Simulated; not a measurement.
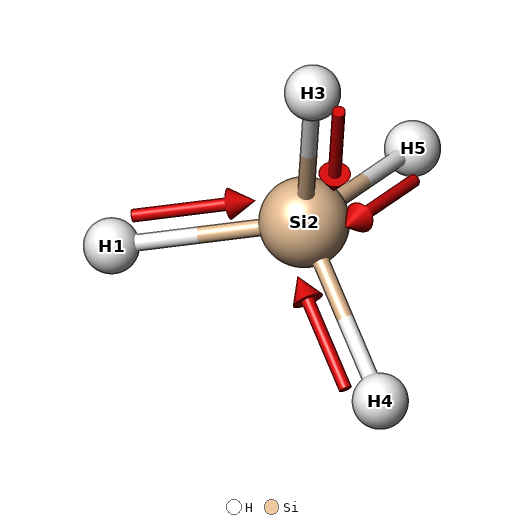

The arrows show one normal mode. Harmonic vibrations computed with RKS PBE0-D4/def2-TZVP at a stationary point of the same level.

### Describe the motion.

Mostly in-phase stretching of 4 Si–H bonds.

### At what wavenumber does it lie?

2235 cm⁻¹; it is mode 6 of 9 counted from the lowest.

Timing: the PBE0-D4/def2-TZVP vibrational analysis behind this (5 atoms in its input) needed 15 s (wall time) on 4 threads of Intel Xeon at 2.5 GHz. The host was shared, so the time is rough. The program was a development build.
